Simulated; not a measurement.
# Run report: TiSi, single-point calculation

The run: single-point calculation of TiSi (F-43m, 2 atoms in the cell). Method and program: DFT PBE0, scalar-relativistic, plane waves, PAW, no spin polarisation.

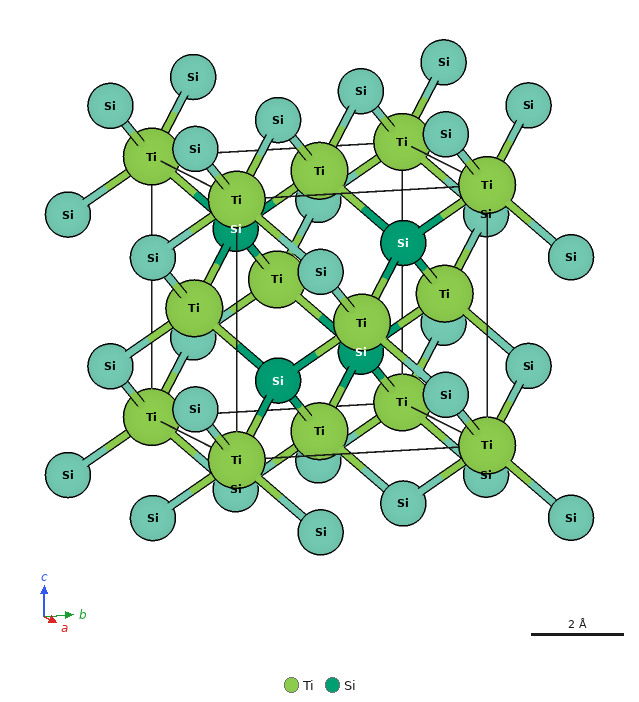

*The structure (ball-and-stick view of the cell 4 times as large as that of the calculation, set on its symmetry axes, seen slightly off an axis; neighbours outside the cell are drawn fainter). An atom can appear more than once, as a periodic image.*

Near neighbours in the periodic cell (some may lie outside the picture): Ti has 4 Si at 2.50 Å; Si has 4 Ti at 2.50 Å.

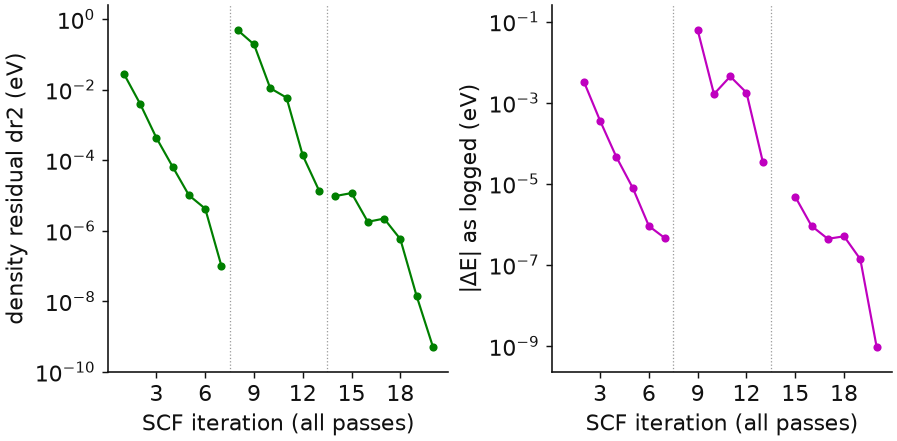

*Convergence of the self-consistent field: density residual dr2 and size of the energy change against the SCF iteration. The run starts with a semilocal functional; after that each stretch between dotted lines is one SCF of the hybrid functional between two exact rebuilds of the exchange operator by the outer loop. Early passes are stopped at a loose threshold.*

The passes take 7, 6 and 7 iterations.

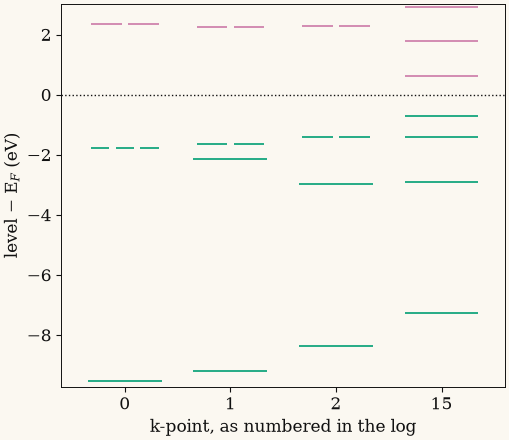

*Kohn–Sham levels near the Fermi level (dotted) at the few k-points that the log prints; levels within 0.02 eV of each other stand side by side.*

Among these points the highest filled and lowest empty levels are 1.34 eV apart; the gap on the full mesh, 1.23 eV, has an edge at a point that isn't printed.

The input and output of the run follow.

### The input
```yaml
crystal:
  lattice:
    - [0.0, 2.8918454298, 2.8918454298]
    - [2.8918454298, 0.0, 2.8918454298]
    - [2.8918454298, 2.8918454298, 0.0]
  atoms:
    - { symbol: Ti, position: [0.0, 0.0, 0.0] }
    - { symbol: Si, position: [0.25, 0.25, 0.25] }
basis:
  ecutwfc: 420
kpoints:
  mp_grid: { grid: [6, 6, 6] }
hamiltonian:
  xc: pbe0
scf:
  occupations: { method: gaussian, width: 0.05 }
output:
  forces: true
  stress: true
  eigenvalues: true
```

Command:
```bash
dft run input.yaml --threads 4 --pin off --max-ram 12288MiB --backend cpu --events-out ev --progress --plain --runs-dir out
```

### Log
```
Warning: output.stress: scf.convergence.dr2_threshold = 1e-7 eV (the SCF's general default) is looser than the 2e-10 eV advised for a printed stress (1e-10 eV for each atom of the cell: 2). What an SCF threshold leaves in a stress goes as its square root, and in the free energy as the threshold itself, and one threshold admits the most on a small cell: of the crystals measured, under no hybrid functional and no lock of the moments, on runs that ended without the residual-converged pass, on stresses that held no estimate of that error, the worst erred by over 100 MPa in a component at 1e-7 eV an atom and by under 5 at 1e-10. Set scf.convergence.dr2_threshold to 2e-10 eV or tighter. The threshold is an SCF's pass mark: one that does not reach it within its budget of iterations ends unconverged, or closes short of it on a stop that the run arms, and scf.convergence.dr2_threshold's page says what that costs each kind of run
Warning: output.stress: scf.exx.energy_threshold = 1e-6 eV is looser than the 2e-8 eV advised for a stress under a hybrid functional (1e-8 eV for each atom of the cell: 2). Every SCF of the exchange loop can meet its threshold on dr2 while the loop round them stops early: no threshold on dr2 bounds what that leaves in the stress. Set scf.exx.energy_threshold to 2e-8 eV or tighter. The threshold is the loop's pass mark: a loop that does not reach it within its budget of cycles ends unconverged, and scf.exx.energy_threshold's page has the law
Engine: dft, x86_64-unknown-linux-gnu
Pseudopotentials: kind: paw
Pseudopotential: Ti, paw, valence charge 12, recommended cutoff 420 eV (normal), Ti.paw
Pseudopotential: Si, paw, valence charge 4, recommended cutoff 420 eV (normal), Si.paw
Functional definition: PBE0
  parameter a = 0.25
  parameter kappa = 0.804
  parameter beta = 0.06672455060314922
  exchange = (1 - a)*pbe_x(kappa = kappa, mu = beta*pi^2/3) + a*exact_x
  correlation = pbe_c(beta = beta)
Crystal: 2 atoms, lattice volume = 48.368 Å³
Basis set: ecut = 420 eV, 941 PW (Γ), exchange–correlation on 60×60×60 points (8 copies of the dense FFT grid, shifted against one another)
Bands: 12, of which v1, the nominal top of the filled ones, is band 8 counted from 1 (7 counted from 0)
Symmetry: 24 space group operations
Space group: F-43m (ITA 216), of the structure as read, at distance tolerance 3.6e-5 Å
k-points: 16 of 216 (time reversal used)
Non-local potential: Ti, projectors of the file, l = 0: 3, l = 1: 2, l = 2: 3, l = 3: 1
Non-local potential: Si, projectors of the file, l = 0: 2, l = 1: 2, l = 2: 2
PAW form: soft (Blöchl's): semilocal exchange-correlation on the pseudo side does not see the compensation charge
PAW frozen core: Ti, regenerated for the run's functional, and the local potential with it (the file was generated under x = pbe(κ = 0.804, μ = 0.2195149727645171), c = pbe(β = 0.06672455060314922))
PAW frozen core: Si, regenerated for the run's functional, and the local potential with it (the file was generated under x = pbe(κ = 0.804, μ = 0.2195149727645171), c = pbe(β = 0.06672455060314922))
PAW one-centre angular grid: Ti, 590 points (default); XC on 64 Gauss nodes
PAW one-centre angular grid: Si, 110 points (default); XC on 64 Gauss nodes
Initial density: superposition of atomic densities (neutral atoms: chi_scale 0, normalization atom), corrected by the library's trained network
Initial wavefunctions: pseudopotential atomic-orbital guess
Functional: x = pbe(κ = 0.804, μ = 0.2195149727645171), c = pbe(β = 0.06672455060314922), warm-up for x = 0.75 pbe(κ = 0.804, μ = 0.2195149727645171) + 0.25 exact, c = pbe(β = 0.06672455060314922)
SCF iter   1: F=—  HF=-3134.276387 eV  |F-HF|=—  |Δ(HF+E_count)|=         —  Δρ=6.01e-3  dr2=2.80e-2  ethr=1.77e-3  ⟨swp⟩=5.9  Hψ=816  notcnv=0
preconditioner: auto → none  [insulator: Δε(μ)=0.193 eV  Ē_g=4.352 eV  σ=0.050 eV  W_gap=0.99  n_scr=14 (ndim 8)  ℏωp=15.1 eV  f_vac=0.000  D(μ)=0.02/eV (n_scr^D=0)]
SCF iter   2: F=—  HF=-3134.273082 eV  |F-HF|=—  |Δ(HF+E_count)|=   3.31e-3  Δρ=2.36e-3  dr2=3.94e-3  ethr=1.75e-4  ⟨swp⟩=2.7  Hψ=395  notcnv=0
SCF iter   3: F=—  HF=-3134.273440 eV  |F-HF|=—  |Δ(HF+E_count)|=   3.58e-4  Δρ=7.65e-4  dr2=4.27e-4  ethr=2.46e-5  ⟨swp⟩=4.2  Hψ=504  notcnv=0  defer=1
SCF iter   4: F=—  HF=-3134.273394 eV  |F-HF|=—  |Δ(HF+E_count)|=   4.58e-5  Δρ=3.05e-4  dr2=6.48e-5  ethr=2.67e-6  ⟨swp⟩=2.7  Hψ=335  notcnv=0
SCF iter   5: F=—  HF=-3134.273402 eV  |F-HF|=—  |Δ(HF+E_count)|=   8.04e-6  Δρ=1.07e-4  dr2=1.01e-5  ethr=4.05e-7  ⟨swp⟩=4.4  Hψ=413  notcnv=0
SCF iter   6: F=—  HF=-3134.273401 eV  |F-HF|=—  |Δ(HF+E_count)|=   9.11e-7  Δρ=7.09e-5  dr2=4.22e-6  ethr=6.29e-8  ⟨swp⟩=2.1  Hψ=324  notcnv=0
iter 7 solved again at ethr=8.79e-10 eV; its pass at ethr=2.64e-8 eV (dr2=1.41e-7 eV) is discarded
SCF iter   7: F=-3134.273401 eV  HF=-3134.273401 eV  |F-HF|=8.24e-8  |Δ(HF+E_count)|=   4.55e-7  Δρ=1.10e-5  dr2=9.89e-8  ethr=8.79e-10  ⟨swp⟩=4.1  Hψ=776  notcnv=0
eigensolver tolerance schedule: the retry pair's looser diagonalisation over-reported the residual by 0.42 of it (diagonalisation noise at 0.44 of the residual, at the tolerance the schedule requests for it); recorded, not acted on — ethr = c·dr2/N_el stays at c = 1.0e-1
SCF 1 converged in 7 iterations: F = -3134.273401 eV  dr2 = 9.89e-8
  greatest PAW one-centre occupation: 0.999 electrons in one spin orbital (limit 2), on the Ti atom at site 0 (counted from 0), in its partial waves of l = 0
Initial density: handed on by an earlier stage of this run
Initial wavefunctions: those handed on with the density
Functional: x = 0.75 pbe(κ = 0.804, μ = 0.2195149727645171) + 0.25 exact, c = pbe(β = 0.06672455060314922)
Frozen-core exchange: fock
iter 1 solved again at ethr=1.57e-3 eV; its pass at ethr=1.00e-1 eV (dr2=2.51e-1 eV) is discarded
SCF iter   1: F=—  HF=-3134.463584 eV  |F-HF|=—  |Δ(HF+E_count)|=         —  Δρ=2.52e-2  dr2=4.85e-1  ethr=1.57e-3  ⟨swp⟩=4.1  Hψ=952  notcnv=0
eigensolver tolerance schedule calibrated: the retry pair's looser diagonalisation under-reported the residual by θ = 0.45 (0.25/decade); ethr = c·dr2/N_el runs at the constant in force after the calibration composes with the one it found (an armed cap, an earlier calibration), c = 1.6e-2
preconditioner: auto → none  [insulator: Δε(μ)=1.165 eV  Ē_g=6.447 eV  σ=0.050 eV  W_gap=1.00  n_scr=14 (ndim 8)  ℏωp=15.1 eV  f_vac=0.000  D(μ)=0.00/eV (n_scr^D=0)]
SCF iter   2: F=—  HF=-3134.401894 eV  |F-HF|=—  |Δ(HF+E_count)|=   6.17e-2  Δρ=1.65e-2  dr2=1.92e-1  ethr=4.54e-4  ⟨swp⟩=5.0  Hψ=747  notcnv=0
SCF iter   3: F=—  HF=-3134.400258 eV  |F-HF|=—  |Δ(HF+E_count)|=   1.64e-3  Δρ=5.14e-3  dr2=1.10e-2  ethr=1.56e-4  ⟨swp⟩=4.1  Hψ=672  notcnv=0
SCF iter   4: F=—  HF=-3134.404729 eV  |F-HF|=—  |Δ(HF+E_count)|=   4.47e-3  Δρ=2.84e-3  dr2=5.94e-3  ethr=7.66e-6  ⟨swp⟩=5.0  Hψ=683  notcnv=0
SCF iter   5: F=—  HF=-3134.402951 eV  |F-HF|=—  |Δ(HF+E_count)|=   1.78e-3  Δρ=4.31e-4  dr2=1.36e-4  ethr=5.57e-6  ⟨swp⟩=4.1  Hψ=600  notcnv=0
SCF iter   6: F=-3134.402904 eV  HF=-3134.402915 eV  |F-HF|=1.15e-5  |Δ(HF+E_count)|=   3.55e-5  Δρ=1.35e-4  dr2=1.38e-5  ethr=1.17e-7  ⟨swp⟩=4.1  Hψ=436  notcnv=0
SCF 2 stopped early in 6 iterations: F = -3134.402904 eV  dr2 = 1.38e-5
hybrid outer 1: dexx = +8.791e-2 eV, tail = 1.20e-4 eV
Frozen-core exchange: fock
SCF iter   1: F=—  HF=-3134.402292 eV  |F-HF|=—  |Δ(HF+E_count)|=         —  Δρ=1.47e-4  dr2=9.62e-6  ethr=3.74e-6  ⟨swp⟩=4.1  Hψ=458  notcnv=0
preconditioner: auto → none  [insulator: Δε(μ)=1.227 eV  Ē_g=6.178 eV  σ=0.050 eV  W_gap=1.00  n_scr=14 (ndim 8)  ℏωp=15.1 eV  f_vac=0.000  D(μ)=0.00/eV (n_scr^D=0)]
SCF iter   2: F=—  HF=-3134.402296 eV  |F-HF|=—  |Δ(HF+E_count)|=   4.81e-6  Δρ=1.20e-4  dr2=1.17e-5  ethr=5.70e-8  ⟨swp⟩=4.5  Hψ=444  notcnv=0
SCF iter   3: F=—  HF=-3134.402295 eV  |F-HF|=—  |Δ(HF+E_count)|=   9.19e-7  Δρ=5.45e-5  dr2=1.79e-6  ethr=5.70e-8  ⟨swp⟩=2.0  Hψ=320  notcnv=0
SCF iter   4: F=—  HF=-3134.402296 eV  |F-HF|=—  |Δ(HF+E_count)|=   4.42e-7  Δρ=5.11e-5  dr2=2.21e-6  ethr=1.07e-8  ⟨swp⟩=4.1  Hψ=465  notcnv=0
SCF iter   5: F=—  HF=-3134.402295 eV  |F-HF|=—  |Δ(HF+E_count)|=   5.10e-7  Δρ=2.64e-5  dr2=5.79e-7  ethr=1.07e-8  ⟨swp⟩=2.0  Hψ=321  notcnv=0
SCF iter   6: F=—  HF=-3134.402295 eV  |F-HF|=—  |Δ(HF+E_count)|=   1.39e-7  Δρ=4.57e-6  dr2=1.42e-8  ethr=3.44e-9  ⟨swp⟩=3.4  Hψ=391  notcnv=0
SCF iter   7: F=-3134.402295 eV  HF=-3134.402295 eV  |F-HF|=4.13e-10  |Δ(HF+E_count)|=  9.75e-10  Δρ=9.89e-7  dr2=5.20e-10  ethr=8.42e-11  ⟨swp⟩=4.1  Hψ=573  notcnv=0
SCF 3 converged in 7 iterations: F = -3134.402295 eV  dr2 = 5.20e-10
  Residual-converged pass: ⟨swp⟩=2.9  Hψ=348  notcnv=0  max |occ|·‖R‖ = 2.3e-6 eV (tolerance 2.4e-6 eV)  dr2=5.37e-10  dr2_onsite=4.69e-11  max |Δocc| = 3.8e-75
hybrid outer 2: dexx = +5.913e-6 eV, tail = 3.52e-8 eV, Δε = 6.47e-3 eV (about 1.31e-4 eV left of the loop's levels)
hybrid SCF converged: 2 outer / 13 inner (+7 warm-up), last move |dexx| = 5.91e-6 eV, tail = 3.52e-8 eV
Stability not checked: this state was not tested for a lower state beside it, because the functional holds exact exchange (a hybrid, or Hartree-Fock), whose exchange loop this test does not read (fock_operator; see scf.lower_state_search)
Free energy (F): -3134.402295 eV
Frozen-core exchange: fock
Harris-Foulkes:  -3134.402295 eV  (|F-HF|=4.13e-10)
Internal energy: -3134.402295 eV  (E = F + TS)
E sigma→0 (E₀):  -3134.402295 eV
Fermi energy:    5.845703 eV
--- Per-component energies (eV) ---
  E_band       = -278.881021
  E_kinetic    = 309.145855
  E_local      = -1264.814139  (includes V_loc(G=0)·N_el)
  E_nonlocal   = 32.838257
  E_hartree    = 508.308040
  E_xc         = -116.932790
  E_vxc        = -128.971531  (∫ρ·V_xc dr)
  E_exx        = -50.965002  (= α·E_x^exact, valence–valence)
  E_paw        = -1542.728839  (= ΣΔE_a)
  E_vpaw       = -141.765274  (= ΣTr[D̂ρ^β])
  E_aug_tail   = 0.000104  (compensation charges beyond the density's cutoff)
  E_ewald      = -1009.029651
  E_core_change = -0.224131  (= ΣΔE_core)
  E_smearing   = -0.000000  (= −TS)
  E_closure    = -0.000000  (closes the sum)
  Σ components = -3134.402295   (vs F -3134.402295, Δ=4.55e-13)
--- Forces (eV/Å), atoms counted from 1 ---
  atom   1  Ti     0.00000000    -0.00000000     0.00000000
  atom   2  Si     0.00000000    -0.00000000    -0.00000000
  max |Σ_I F_I| component: 3.98e-16 eV/Å
--- Stress (GPa, compression-positive) ---
       -0.153645       0.000000      -0.000000
        0.000000      -0.153645       0.000000
       -0.000000       0.000000      -0.153645
  P = ⅓ Tr σ = -0.1536 GPa (-1.536 kbar)
--- Band table (eV; the first three rows and the last of 16) ---
  k-point 0: bands = ["-56.3794", "-30.9774", "-30.9774", "-30.9774", "-3.6704", "4.0780", "4.0780", "4.0780", "8.1871", "8.1871", "12.4134", "13.2974"]
  k-point 1: bands = ["-56.3789", "-30.9862", "-30.9795", "-30.9795", "-3.3420", "3.6867", "4.2089", "4.2089", "8.0957", "8.0957", "11.0680", "12.6904"]
  k-point 2: bands = ["-56.3779", "-31.0038", "-30.9835", "-30.9835", "-2.5366", "2.8702", "4.4331", "4.4331", "8.1190", "8.1190", "8.9484", "11.6561"]
  k-point 15: bands = ["-56.3768", "-31.0066", "-30.9989", "-30.9952", "-1.4088", "2.9208", "4.4219", "5.1180", "6.4592", "7.6459", "8.7744", "8.9263"]
```

### Summary

| quantity | value |
| --- | --- |
| outcome | converged |
| space group (tolerance 0.01 Å) | F-43m (216) |
| electrons treated | 16 |
| free energy | −3134.4023 eV |
| Fermi energy | 5.846 eV |
| gap on the k-point mesh | 1.23 eV |
| pressure | −0.15 GPa |
| largest force (length of the vector) | under 0.001 eV/Å |
| hardware | 4 threads of AMD EPYC (Zen 5), 32 GiB of memory available, shared host |
| wall time | 6.5 s (CPU time 23 s) |
| peak memory | 1.4 GiB |

### Remarks

Warnings of the run: the exchange loop's threshold is looser than advised for the stress; the SCF threshold is looser than advised for the printed stress.
